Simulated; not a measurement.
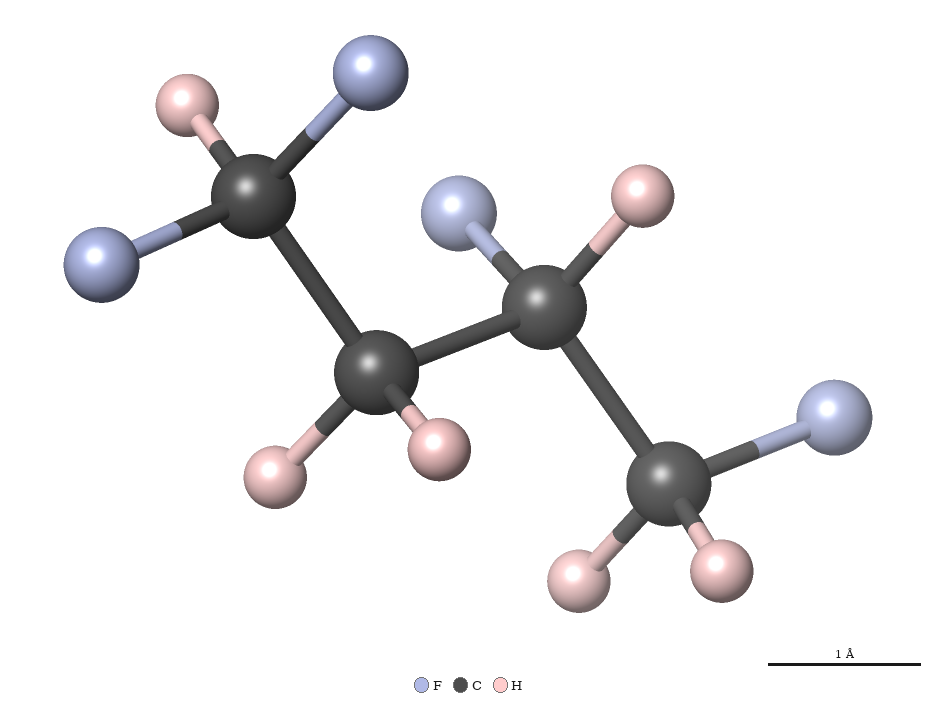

The picture shows the input geometry.

Input:

```yaml
crystal:
  periodic: [false, false, false]
  atoms:
    - {symbol: F, position_ang: [0.959745, 2.023476, 2.021396]}
    - {symbol: C, position_ang: [1.191650, 0.969878, 1.169681]}
    - {symbol: C, position_ang: [-0.057457, 0.630904, 0.403291]}
    - {symbol: F, position_ang: [-0.350078, 1.675866, -0.462902]}
    - {symbol: C, position_ang: [0.105216, -0.636617, -0.406038]}
    - {symbol: C, position_ang: [-1.149166, -0.998731, -1.156840]}
    - {symbol: F, position_ang: [-0.928130, -2.113762, -1.898442]}
    - {symbol: F, position_ang: [-2.146654, -1.289268, -0.279167]}
    - {symbol: H, position_ang: [1.509126, 0.107701, 1.764735]}
    - {symbol: H, position_ang: [1.992683, 1.254184, 0.480042]}
    - {symbol: H, position_ang: [-0.900254, 0.547341, 1.096936]}
    - {symbol: H, position_ang: [0.353342, -1.475857, 0.249274]}
    - {symbol: H, position_ang: [0.915053, -0.514634, -1.130317]}
    - {symbol: H, position_ang: [-1.507876, -0.209781, -1.822948]}
basis:
  gaussian: {orbitals: def2-SVP}
hamiltonian: {xc: {name: PBE}, dispersion: d3bjatm}
md: {timestep: 1 fs, n_steps: 30, ensemble: nve, temperature: 700, initial_velocities: maxwell_boltzmann, seed: 121}
```

Command:

```sh
dft run in.yaml --threads 2 --pin off --events-out ev --progress --plain --max-ram 32768MiB --backend cpu
```

Output (its end):

```
mean field -15085.13870686 eV, -554.3686224027 hartree, gradient 1.9e-5 eV, S^2 0.000000; 1 other end points of the search recorded, 0 dependent functions left out
the calculation of the forces begins
reference -15085.13873424 eV, -554.3686234090 hartree; 33, 33 occupied and 109, 109 virtual orbitals, 1572 factors
md step    30: t =    30.00 fs  T =   261.1 K  F+E_penalty+E_count = -15085.40479458 eV  E_kin = 0.404998 eV  conserved = -15084.99979608 eV  (30 SCF iters, 3 dispersion substeps)
Total energy: -15085.40482196 eV, -554.3784019524 hartree
Atom 0 at     1.211655     2.063733     1.954279 Å, force    -0.852146     0.545805     0.219734 eV/Å
Atom 1 at     1.094091     0.846186     1.289314 Å, force    -0.132916     0.993198     1.471416 eV/Å
Atom 2 at    -0.169277     0.672941     0.451279 Å, force    -0.700511    -0.659141    -1.140290 eV/Å
Atom 3 at    -0.452255     1.723673    -0.419842 Å, force     0.365276     0.843675     0.428704 eV/Å
Atom 4 at     0.047020    -0.513506    -0.486979 Å, force    -0.022043    -0.293504     2.280371 eV/Å
Atom 5 at    -1.186576    -1.032388    -1.189509 Å, force     1.167945    -0.738439    -0.941594 eV/Å
Atom 6 at    -0.779502    -2.178360    -1.872490 Å, force    -0.383933    -0.396993     0.720411 eV/Å
Atom 7 at    -2.222799    -1.306540    -0.327221 Å, force     0.745673     0.138857    -0.499086 eV/Å
Atom 8 at     1.168464     0.096817     2.159772 Å, force     0.026272     0.027185    -1.504159 eV/Å
Atom 9 at     1.947349     0.948936     0.616575 Å, force     0.617582    -1.096048    -0.535164 eV/Å
Atom 10 at    -1.114241     0.463358     0.989849 Å, force     0.135007     0.243104     0.640987 eV/Å
Atom 11 at     0.349880    -1.308802     0.220539 Å, force     0.164070    -0.568523    -0.218519 eV/Å
Atom 12 at     0.936845    -0.270748    -1.082585 Å, force    -0.174210    -0.205474    -0.780549 eV/Å
Atom 13 at    -1.480381    -0.430285    -2.040022 Å, force    -0.956066     1.166298    -0.142262 eV/Å
Dipole moment:     0.208148    -0.196055     0.033146 e Å
```

Self-consistency was reached.

Cost: the run behind this (14 atoms in its input) took 80 s on 2 threads of AMD EPYC 7R13. The host was shared with other jobs. The program was a development build.
